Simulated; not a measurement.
SnS (puckered monolayer (GeS type)), computed twice by G0W0.

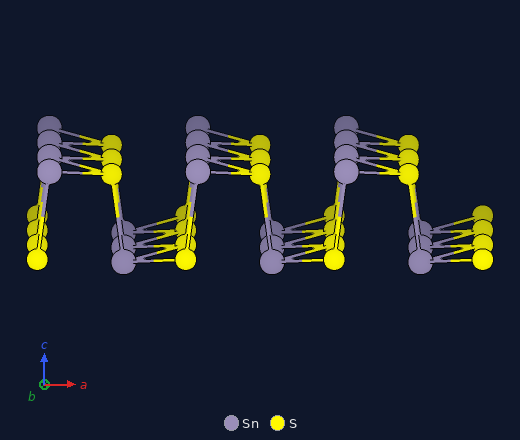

The structure (tin purple, sulfur yellow). 3×3×1 cells are drawn. Some periodic images of atoms are drawn too.

The cell holds 4 atoms: 2 Sn and 2 S. Cell: a = 4.320 Å, b = 4.069 Å, c = 28.900 Å, α = 90.0°, β = 90.0°, γ = 90.0°. Vacuum lies along c.

```xyz
4
Lattice="4.3205 0.0000 0.0000 0.0000 4.0692 0.0000 0.0000 0.0000 28.9000" Properties=species:S:1:pos:R:3
Sn    0.3924    0.0000   15.8776
S     2.1999    2.0346   15.5913
Sn    2.5526    2.0346   13.0224
S     0.0396    0.0000   13.3087
```

The structure was relaxed with PBE. The runs that relaxed it are not among those shown.

The first (start PBE, 2×2×1 mesh, 618 empty bands, screening to 66 eV, PAW set soft_1 files; 1 × NVIDIA H100 80GB HBM3 (shared by 6 runs) with 3 threads of AMD EPYC 7R13 (Zen 3), shared host) gave, on its mesh: starting gap 1.85 eV, G0W0 gap 2.09 eV, mean of 1 + 4πα/V (set by the cell height) 2.70, 9.5 s.

Question: The second changes mesh from 2×2×1 to 6×6×1 and frequency model from contour deformation to plasmon pole. What does it give?

It gave: starting gap 1.84 eV, G0W0 gap 2.61 eV, mean of 1 + 4πα/V (set by the cell height) 2.49, 90 s. The G0W0 gap moves by +0.52 eV, −0.01 eV from the start and +0.53 eV from the correction. Σc changes by −0.57 eV at the valence top and +0.02 eV at the conduction bottom, and Σx − Vxc between them by −0.06 eV.

Limits: not at the basis limit; coarse mesh for a sheet; no spin-orbit coupling.

[Paths, hosts, dates, memory and timing lines, banners, echoed tables and standing remarks are left out of the program output.]

[Logs are printed without paths, hosts, clocks, repeated set-up lines and the standing remarks that a program may print on its own settings, such as how far it seeks lower states.]

[Runs of the session that timed out or met a known fault of the program may be left out.]

[Cells called generated may have been cut or substituted from an entry of the Crystallography Open Database or the Materials Project.]

[Hosts, paths, dates, database ids (printed as entryN), source tags and the programs' standing remarks are cut or masked in the printed files.]
